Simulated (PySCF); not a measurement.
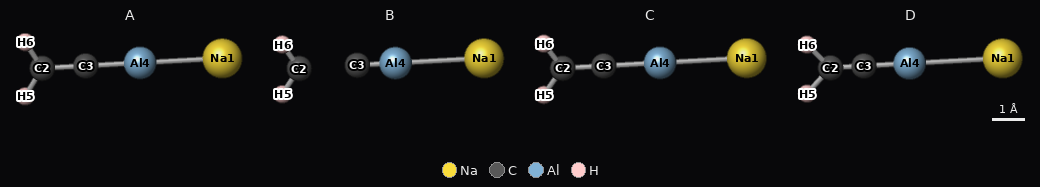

4 geometries from one relaxation of C2H2AlNa, in shuffled order. Style: ball-and-stick. Shown at a tilt.



Computed with PySCF, RKS PBE-D4/def2-SVP, density fitting. 

### Put them in the order of the run, from the start to the converged end.

B, D, A, C. They are steps 0, 2, 3, 10, at +314.2 kcal/mol, +128.6 kcal/mol, +5.89 kcal/mol relative to the last. The energy falls by 314.2 kcal/mol in 10 geometry steps. The largest move after the best rigid fit is that of C3, 0.44 Å. Largest moves by element: C 0.44 Å, Al 0.15 Å, Na 0.09 Å, H 0.05 Å. Near-neighbour distances that change, for instance: C3–Al4 1.235 → 1.821 Å, C2–C3 1.878 → 1.332 Å, Na1–Al4 2.870 → 2.809 Å, C2–H5 1.060 → 1.115 Å. New bonds form, among them: C2–C3 (1.88 → 1.33 Å). Among the angles between lasting bonds that change: H5–C2–H6 117.7° → 113.7°. The run took 24 s on 2 threads of AMD EPYC 9B45 (shared host).
